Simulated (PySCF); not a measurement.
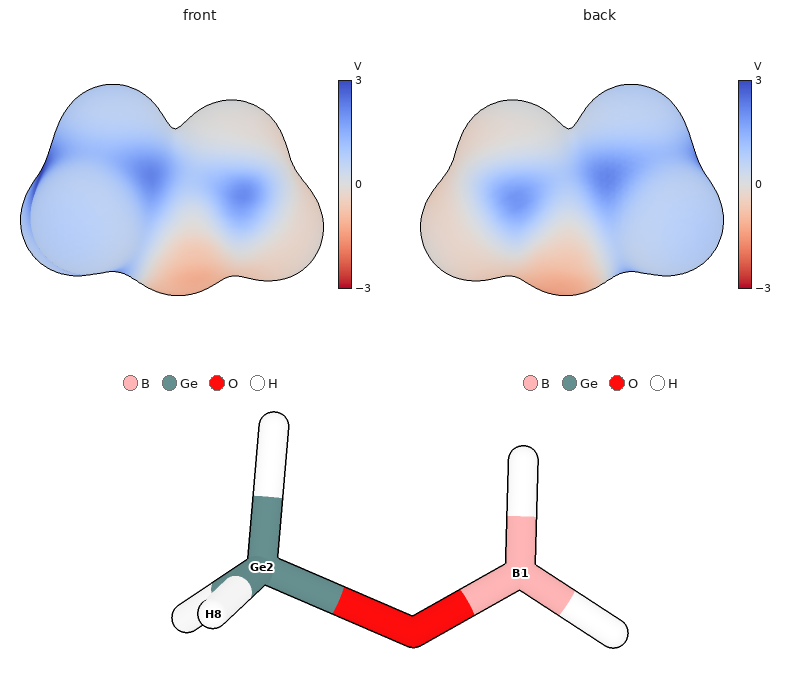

The picture shows: BGeH5O (SMILES B[O][GeH3]). The molecular electrostatic potential painted on the density surface at 0.004 e/bohr³, seen from the front and from behind; red is negative and blue positive. The bare structure is drawn below in the same view.

Geometry: PBE0-D4/def2-SVP.

Computed with PySCF 2.14.0, Gaussian-basis quantum chemistry of an isolated molecule with PySCF, energy and nuclear gradient, functional PBE0.

Input

```
from pyscf import gto, dft

mol = gto.M(
    atom='input.xyz',
    verbose=3,
    spin=0,
    basis='def2-tzvpd',
    max_memory=3720,
    charge=0,
)

calc0 = dft.RKS(mol)
calc0.xc = 'pbe0'
calc0 = calc0.density_fit(auxbasis='def2-universal-jkfit')
calc0.conv_tol = 1e-09
calc0.max_cycle = 100
calc0.grids.level = 3
calc0.kernel()
if not calc0.converged:
    calc0 = calc0.newton().run(calc0.mo_coeff, calc0.mo_occ)

energy = calc0.e_tot
print(f'total energy: {energy:.8f} hartree')
grad = calc0.nuc_grad_method().kernel()
calc0.analyze()
```

Command:

```sh
OMP_NUM_THREADS=2 python run.py
```

Question: Which sites attract a positive test charge, and which a negative one?

Answer: A positive charge is drawn to the negative regions and a negative charge to the positive ones. The most negative region (about −1.3 V) lies over O3, the most positive (about +2.7 V) over Ge2. O3 is a likely acceptor of a hydrogen bond.

Question: How polar is the molecule by this calculation?

Answer: Its dipole moment is 2.01 D.

Run time: the PySCF run behind this (8 atoms in its input) needed 15 s of wall time on 2 threads of Arm Neoverse V2. The host was shared, so the time is rough.
